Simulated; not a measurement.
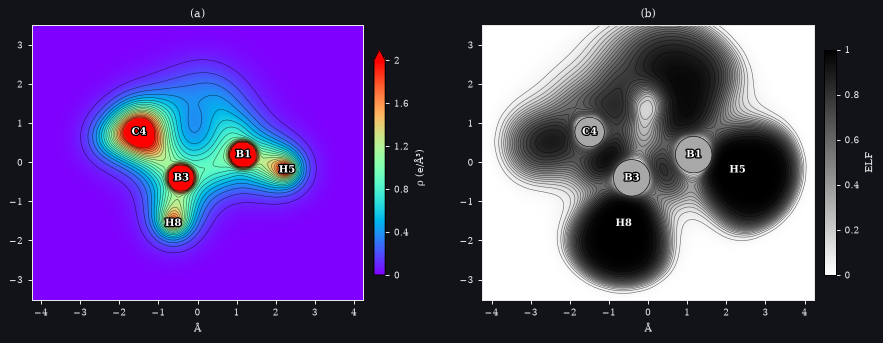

Figure 1: CH$_{6}$B$_{2}$Si. (a) total electron density; (b) ELF on the plane of atoms B1, B3 and C4. Grey discs cover the atomic cores in the ELF map.

Geometry: PBE0-D4/def2-TZVP.

These are results of RKS PBE0-D4/def2-TZVPP, not measurements.

Input

```
crystal:
  periodic: [false, false, false]
  atoms:
    - {symbol: B, position_ang: [-1.121721, 0.395297, -0.830770]}
    - {symbol: Si, position_ang: [0.768549, 0.566984, -0.927239]}
    - {symbol: B, position_ang: [-0.429771, -0.509527, 0.421755]}
    - {symbol: C, position_ang: [0.986601, 0.065374, 0.859457]}
    - {symbol: H, position_ang: [-2.120675, 0.457188, -1.462340]}
    - {symbol: H, position_ang: [-1.367802, 0.487335, 0.465715]}
    - {symbol: H, position_ang: [1.547130, -0.182463, -1.955423]}
    - {symbol: H, position_ang: [-0.915092, -1.547627, 0.756140]}
    - {symbol: H, position_ang: [0.993957, 0.891903, 1.564180]}
    - {symbol: H, position_ang: [1.741926, -0.675565, 1.111426]}
basis:
  gaussian: {orbitals: def2-TZVPP}
hamiltonian: {xc: pbe0, dispersion: d4}
output: {orbitals: {seedname: orbitals}}
```

Run with:

```sh
dft run in.yaml --threads 2 --pin off --events-out ev --progress --plain --max-ram 4352MiB
```

Interpret the plot.

Atoms in the plane: B, C and H. C–B (1.59 Å): ρ is about 1.3 e/Å³ halfway; the ELF peaks at about 0.95 between the atoms; a covalent bond. B–B (1.69 Å): the density is about 0.9 e/Å³ at the midpoint; the ELF peaks at about 0.80 between the atoms; a covalent bond. B–H (1.18 Å): ρ at the midpoint is about 1.3 e/Å³; the ELF climbs to about 1 towards the hydrogen, as it does in any bond to H; a covalent bond by its length.

The PBE0-D4/def2-TZVPP single point behind this (10 atoms in its input) took 3 s of wall time on 2 threads of AMD EPYC 7B13. The host was shared with other jobs. The program was a development build.
